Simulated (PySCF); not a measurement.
## Electronic structure of CH₁₁BO₂Si₄ in real space

```csv
atom,x (Å),y (Å),z (Å)
Si,-2.3028,0.5260,-0.7189
C,-1.9228,-1.0719,0.2405
Si,-0.0840,-1.3161,0.6815
O,0.6728,-1.2882,-0.7843
B,1.4883,-0.5481,-1.5207
Si,2.2464,1.1129,-0.7654
O,1.8114,1.1385,0.8266
Si,0.8915,0.3648,1.9235
H,-1.9635,1.6963,0.0969
H,-3.7361,0.5620,-1.0383
H,-1.5474,0.5606,-1.9757
H,-2.2598,-1.9221,-0.3536
H,-2.5079,-1.0969,1.1594
H,0.1864,-2.7161,1.0617
H,1.7246,-0.9693,-2.6032
H,1.7256,2.3951,-1.2696
H,3.7097,1.2400,-0.6797
H,0.0143,1.4065,2.4730
H,1.8437,-0.0645,2.9569
```

Geometry: GFN2-xTB.

Method: PySCF 2.14.0, PBE0/pcSseg-1, SCF density, gas phase, non-relativistic.

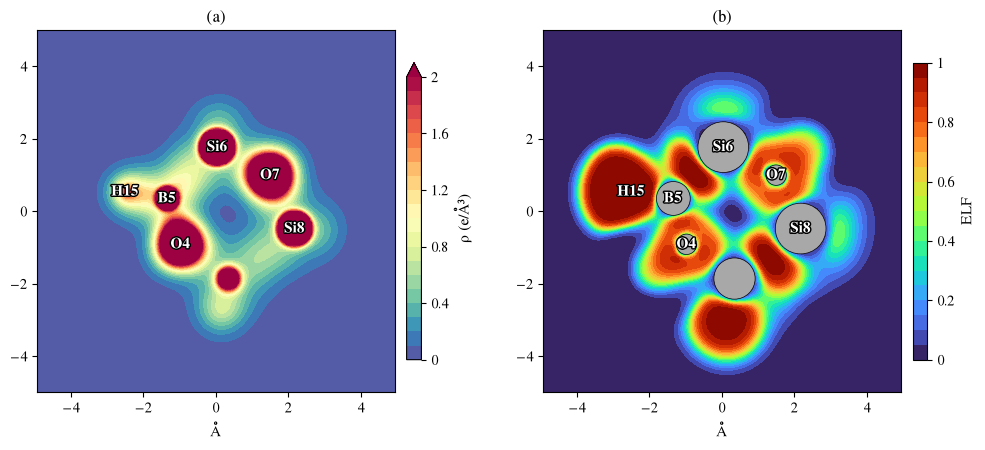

Figure 1. (a) total electron density; (b) ELF on the plane of atoms B5, Si6 and O7. Grey discs cover the atomic cores in the ELF map.

### Describe what can be read from this map.

The section cuts through O, B, Si and H sites.
B–O (1.32 Å): the density is about 2.2 e/Å³ at the midpoint; the ELF peaks at about 0.90 between the atoms, as expected for a polar covalent bond.
Si–O (1.63 Å): the density is about 1.1 e/Å³ at the midpoint; the ELF peaks at about 0.85 between the atoms: a polar covalent bond.
Si–B (1.98 Å): ρ at the midpoint is about 0.87 e/Å³; the ELF peaks at about 1 between the atoms (localised, covalent bonding).
B–H (1.19 Å): ρ is about 1.3 e/Å³ halfway; the ELF climbs to about 1 towards the hydrogen, as it does in any bond to H (a covalent bond by its length).
The ELF also peaks beside O4 and O7, away from the bonds: lone-pair regions.

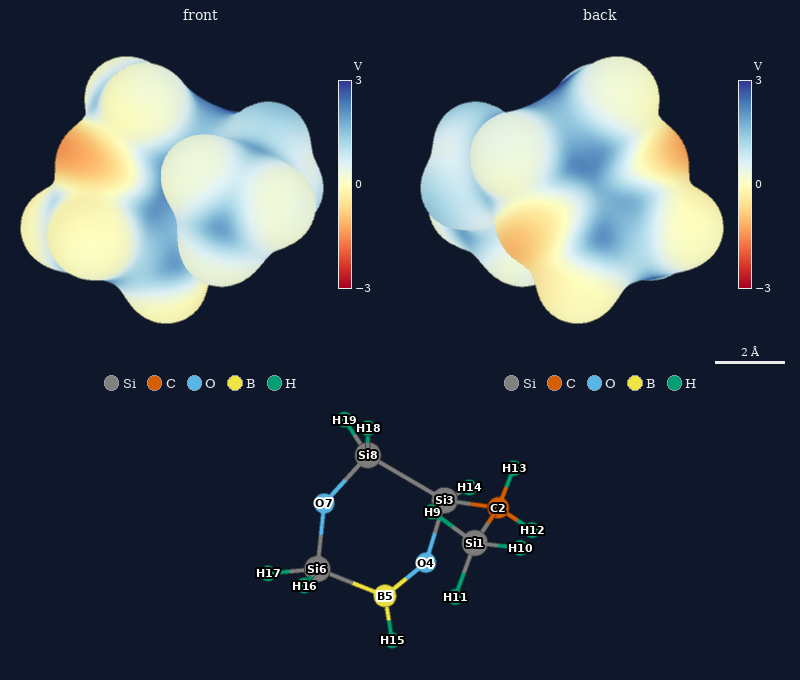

Figure 2. The molecular electrostatic potential painted on the density surface at 0.004 e/bohr³, seen from the front and from behind; red is negative and blue positive. The bare structure is drawn below in the same view.

### Where is the surface potential most negative and most positive?

The most negative region (about −1.3 V) lies over O7, the most positive (about +2.6 V) over Si3, Si6 and Si8. O7 is a likely acceptor of a hydrogen bond.

Timing: the PBE0/pcSseg-1 NMR shielding run behind this (19 atoms in its input) took 1.7 min of wall time on one thread of Arm Neoverse N1, with a peak memory of 0.97 GiB. The host was shared with other jobs.
